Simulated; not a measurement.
**C$_{28}$H$_{24}$S$_{6}$Si$_{2}$ (SMILES C[Si](C)(C)C#Cc1cc2sc(-c3cc4sc(-c5cc6sc(C#C[Si](C)(C)C)cc6s5)cc4s3)cc2s1): density, localisation and related maps**

C$_{28}$H$_{24}$S$_{6}$Si$_{2}$ (SMILES C[Si](C)(C)C#Cc1cc2sc(-c3cc4sc(-c5cc6sc(C#C[Si](C)(C)C)cc6s5)cc4s3)cc2s1), 60 atoms.

Geometry: PBE-D4/def2-SVP; not at a stationary point (largest force 1.2 eV/Å).

All numbers below come from RKS PBE0-D4/def2-SVP.

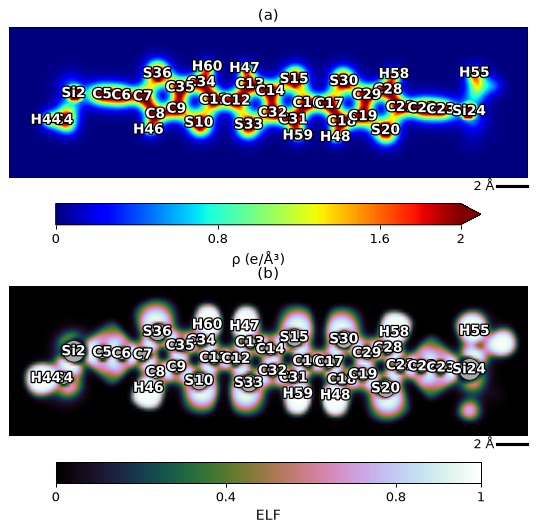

Figure 1. (a) total electron density; (b) ELF on the plane of atoms C21, C28 and H58. Grey discs cover the atomic cores in the ELF map.

Interpret the plot.

The plane passes through Si, C, S and H nuclei. C–C (1.24 Å): ρ is about 2.6 e/Å³ halfway; the ELF peaks at about 0.85 between the atoms: a short, multiple covalent bond. C–S (1.74 Å): ρ at the midpoint is about 1.4 e/Å³; the ELF peaks at about 0.90 between the atoms: localised, covalent bonding. C–Si (1.85 Å): the density is about 0.91 e/Å³ at the midpoint; the ELF peaks at about 1 between the atoms; a covalent bond. C–H (1.10 Å): ρ is about 2 e/Å³ halfway; the ELF climbs to about 1 towards the hydrogen, as it does in any bond to H (a covalent bond by its length). C–C (1.40 Å): ρ at the midpoint is about 2 e/Å³; the ELF peaks at about 0.95 between the atoms, as expected for localised, covalent bonding. The ELF also peaks beside S20, S33, S10, S30, S15 and S36, away from the bonds: lone-pair regions.

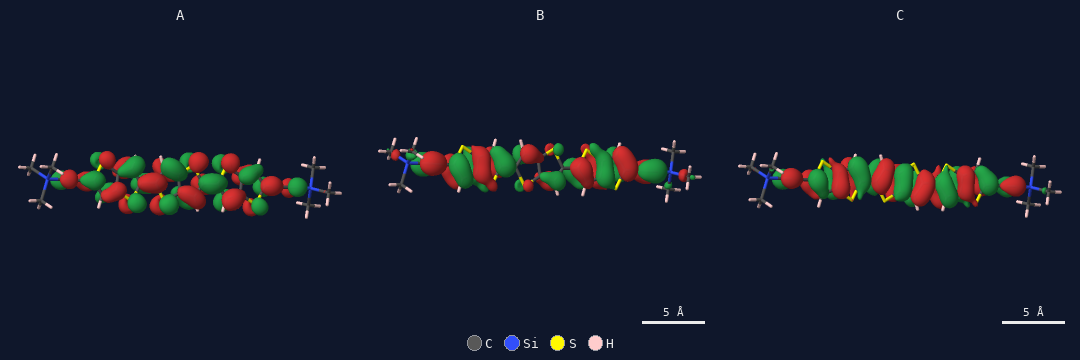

Figure 2. Three frontier orbitals at ±0.05 Å⁻³ᐟ² (green and red are the two phases), in no order.

Which picture is the HOMO−1, the HOMO and the LUMO?

B is the HOMO−1 (−6.17 eV). No atom holds more than about 10 % of it (Hirshfeld); by element the shares are C 90 % and S 10 %. C is the HOMO (−5.37 eV). No atom holds more than about 10 % of it (Hirshfeld); by element the shares are C 90 % and S 5 %. A is the LUMO (−2.52 eV). No atom holds more than about 10 % of it (Hirshfeld); by element the shares are C 75 % and S 20 %.

What is the HOMO–LUMO gap?

2.85 eV between the orbital energies.

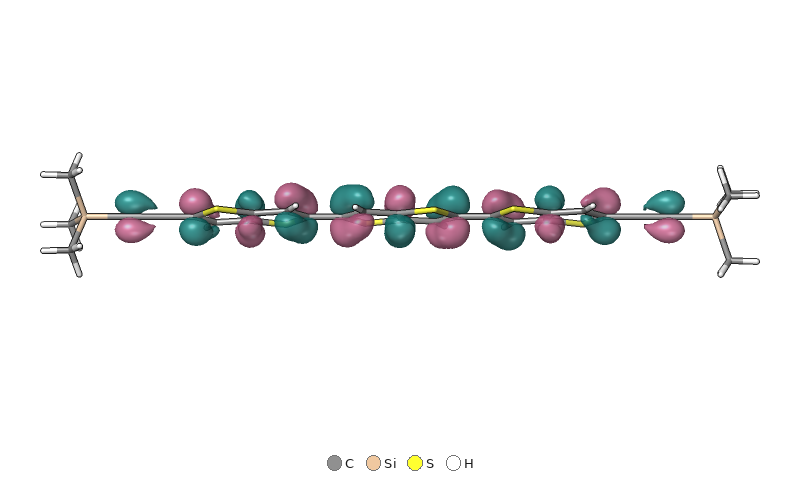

Figure 3. The HOMO at ±0.08 Å⁻³ᐟ² (teal and pink are the two phases), seen from one side.

Describe this orbital and give its energy.

No atom holds more than about 10 % of it (Hirshfeld); by element the shares are C 90 % and S 5 %. Its energy is −5.37 eV.

Run time: a run of the PBE0-D4/def2-SVP single point behind this (60 atoms in its input) took 14 s of wall time on one NVIDIA H100 GPU, with 2 threads of AMD EPYC 7R13. Launch command: `dft run in.yaml --threads 2 --pin off --events-out ev --progress --plain --max-ram 32768MiB --backend cuda --devices 0, --max-vram 18GiB`. The host and GPU were shared with other jobs. The program was a development build.
